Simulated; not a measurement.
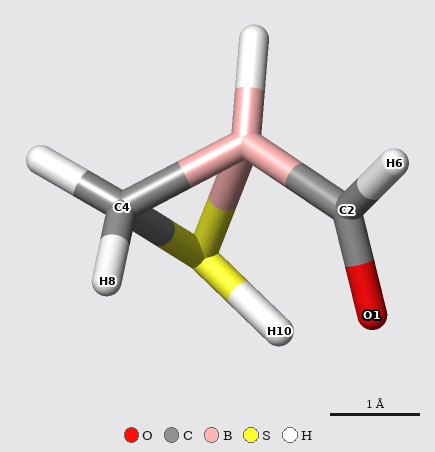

C2H5BOS, before the relaxation. The picture is a stick view, seen at a tilt.

The start comes from PBE-D4/def2-SVP.

All numbers below come from RKS PBE0-D4/def2-TZVP.

Input
```yaml
crystal:
  periodic: [false, false, false]
  atoms:
    - {symbol: O, position_ang: [-1.562679, -0.916056, 0.857237]}
    - {symbol: C, position_ang: [-1.156985, 0.251935, 0.783554]}
    - {symbol: B, position_ang: [0.327152, 0.643219, 0.322670]}
    - {symbol: C, position_ang: [0.695566, 0.044599, -1.094047]}
    - {symbol: S, position_ang: [1.283381, -1.115270, 0.238809]}
    - {symbol: H, position_ang: [-1.905953, 1.069768, 0.996950]}
    - {symbol: H, position_ang: [0.932550, 1.579262, 0.802866]}
    - {symbol: H, position_ang: [-0.058458, -0.435004, -1.741997]}
    - {symbol: H, position_ang: [1.564097, 0.436073, -1.650575]}
    - {symbol: H, position_ang: [-0.035572, -1.609727, 0.487432]}
basis:
  gaussian: {orbitals: def2-TZVP}
hamiltonian: {xc: pbe0, dispersion: d4}
relax: {f_tol: 0.005, max_steps: 150}
```

What does the optimiser find from here?

After 9 accepted moves (12 points after the start) the energy has fallen by 8.14 kJ/mol. Largest force component: 1.3 eV/Å at the start, 0.0022 eV/Å at the end. The line search rejected the trial steps at points 3, 7, 11 of the run, counted from 0. The atom that moves furthest after the best rigid fit is H10 (0.19 Å). Largest moves by element: H 0.19 Å, O 0.11 Å, C 0.04 Å, S 0.04 Å, B 0.03 Å. Among the contacts that change: S5–H10 1.430 → 1.364 Å, C4–S5 1.862 → 1.837 Å, O1–C2 1.239 → 1.217 Å, B3–H7 1.214 → 1.194 Å. Among the angles between lasting bonds that change: B3–S5–H10 81.7° → 87.5°, C2–B3–S5 103.9° → 106.7°, S5–B3–H7 117.1° → 114.3°.

History of the run:

```tsv
step	E − E(0), kJ/mol	largest force component, eV/Å	note
0	0.00	1.2990	
1	-4.99	0.4294	
2	-6.45	0.2876	
3	-6.06	0.5824	rejected
4	-7.40	0.0794	
5	-7.93	0.1408	
6	-8.10	0.0667	
7	-8.09	0.1082	rejected
8	-8.13	0.0251	
9	-8.14	0.0129	
10	-8.14	0.0141	
11	-8.14	0.0150	rejected
12	-8.14	0.0022
```

The structure at the end:

```xyz
10

O    -1.6429   -0.8463    0.8439
C    -1.1872    0.2799    0.7817
B     0.2970    0.6374    0.3159
C     0.6850    0.0403   -1.0766
S     1.3031   -1.0825    0.2400
H    -1.8760    1.1239    1.0148
H     0.9073    1.5436    0.7970
H    -0.0448   -0.4618   -1.7038
H     1.5313    0.4335   -1.6313
H     0.1105   -1.7192    0.4212
```

The end point in the same view:

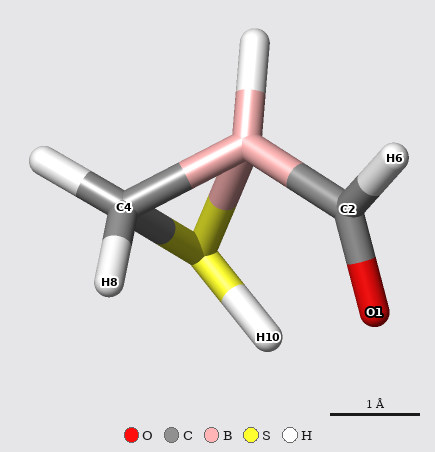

Run time: a run of the PBE0-D4/def2-TZVP relaxation behind this (10 atoms in its input) took 39 s of wall time on 4 threads of Arm Neoverse V1. Command: `dft run in.yaml --threads 4 --pin off --events-out ev --progress --plain --max-ram 10444MiB`. The host was shared, so the time is rough. The program was a development build.
